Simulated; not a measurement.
Frequency calculation, with input and output: COSe

System: COSe, SMILES O=C=[Se].
Method: MP2/cc-pVTZ, RHF.

The geometry was optimised with MP2/cc-pVTZ. Figures and captions count atoms from 1; the log counts them from 0 in places.

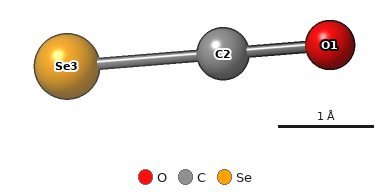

**Figure 1.** The input geometry (ball-and-stick view, seen at a tilt; atoms are numbered from 1 in the order of the input).

## The input
```yaml
crystal:
  periodic: [false, false, false]
  atoms:
    - {symbol: O, position_ang: [-0.826286, 1.002596, -0.349194]}
    - {symbol: C, position_ang: [-0.109352, 0.132694, -0.046215]}
    - {symbol: Se, position_ang: [0.935648, -1.135280, 0.395408]}
basis:
  gaussian: {orbitals: cc-pVTZ}
correlation: {method: mp2}
phonons: {temperatures: {t_min: 298.15, t_max: 298.15, t_step: 1}}
```

Machine: 1 thread of Arm Neoverse V2, 24 GiB of memory available, shared host.

Run as:
```bash
dft run molecule.yaml --threads 1 --pin off --max-ram 3480MiB --events-out events.jsonl --progress --plain --runs-dir runs
```

## Log
```
Functional definition: HF
  name "HF"
  exchange = exact_x
  correlation = 0
these checks for a lower state are left out or cut short: cluster_reference
737 factors; integrals over basis functions are off by at most 4.1e-4 eV
mean field evaluation 1: about -68371.0948 eV, gradient 3.0e1 eV
mean field evaluation 2: about -68371.2919 eV, gradient 3.0e1 eV
mean field evaluation 4: about -68373.1531 eV, gradient 2.5e0 eV
mean field evaluation 8: about -68373.1841 eV, gradient 1.3e-1 eV
mean field -68373.18414943 eV, -2512.6681724830 hartree, gradient 1.1e-6 eV, S^2 0.000000; 0 other end points of the search recorded, 0 dependent functions left out
11 core orbitals not correlated: weight in the atoms' cores, before any rotation towards them, 1.000 or more for the frozen orbitals, at most 0.000 for the correlated occupied ones
reference -68373.18414943 eV, -2512.6681724830 hartree; 13, 13 occupied and 79, 79 virtual orbitals, 737 factors
second order -16.19030662 eV of doubles, -0.00000000 eV of singles
the calculation of the forces begins
mean field evaluation 16: about -68372.9077 eV, gradient 1.7e0 eV
these checks for a lower state are left out or cut short: starts, cluster_reference, orbital_swaps, neighbouring_geometries, increment
737 factors; integrals over basis functions are off by at most 4.1e-4 eV
mean field -68373.18412560 eV, -2512.6681716072 hartree, gradient 6.8e-6 eV, S^2 0.000000; 0 other end points of the search recorded, 0 dependent functions left out
[... from here on the field's lines of each further geometry are left out, up to the last ...]
11 core orbitals not correlated: weight in the atoms' cores, before any rotation towards them, 1.000 or more for the frozen orbitals, at most 0.000 for the correlated occupied ones
reference -68373.18269726 eV, -2512.6681191165 hartree; 13, 13 occupied and 79, 79 virtual orbitals, 737 factors
second order -16.19163157 eV of doubles, -0.00000000 eV of singles
the calculation of the forces begins
these checks for a lower state are left out or cut short: starts, cluster_reference, orbital_swaps, neighbouring_geometries, increment
737 factors; integrals over basis functions are off by at most 4.1e-4 eV
mean field evaluation 224: about -68373.1793 eV, gradient 1.6e0 eV
mean field -68373.18537238 eV, -2512.6682174256 hartree, gradient 6.8e-6 eV, S^2 0.000000; 0 other end points of the search recorded, 0 dependent functions left out
11 core orbitals not correlated: weight in the atoms' cores, before any rotation towards them, 1.000 or more for the frozen orbitals, at most 0.000 for the correlated occupied ones
reference -68373.18537238 eV, -2512.6682174256 hartree; 13, 13 occupied and 79, 79 virtual orbitals, 737 factors
second order -16.18895817 eV of doubles, -0.00000000 eV of singles
the calculation of the forces begins
Total energy: -68389.37445605 eV, -2513.2631552770 hartree
Atom 0 at    -0.826286     1.002596    -0.349194 Å, force    -0.000086     0.000105    -0.000037 eV/Å
Atom 1 at    -0.109352     0.132694    -0.046215 Å, force     0.000012    -0.000015     0.000005 eV/Å
Atom 2 at     0.935648    -1.135280     0.395408 Å, force     0.000074    -0.000090     0.000031 eV/Å
Dipole moment:     0.080077    -0.097163     0.033841 e Å
Vibrations: 480.06 480.06 695.27 2040.17 cm⁻¹, zero-point energy 0.229095 eV
Checks for a lower state left out: cluster_reference
```

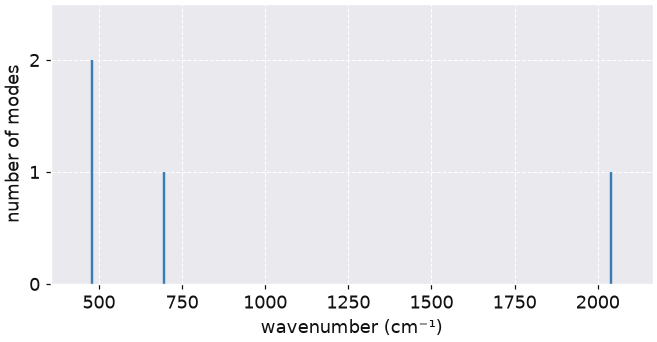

**Figure 2.** Harmonic vibrational wavenumbers from the force constants; neighbouring modes closer than 7 cm⁻¹ are counted in one stick. 4 modes from 480 to 2040 cm⁻¹, none imaginary.

## Key numbers

- outcome: converged
- total energy: −2513.263155 hartree
- SCF energy: −2512.668172 hartree
- MP2 energy: −2513.263155 hartree
- correlation energy: −0.594983 hartree
- basis functions: 103
- largest force: 0.000 eV/Å
- SCF solution under orbital rotations: stable
- zero-point energy: 0.008419 hartree
- wavenumbers, lowest and highest: 480 and 2040 cm⁻¹
- wall time: 48 s
- peak memory: 0.2 GiB
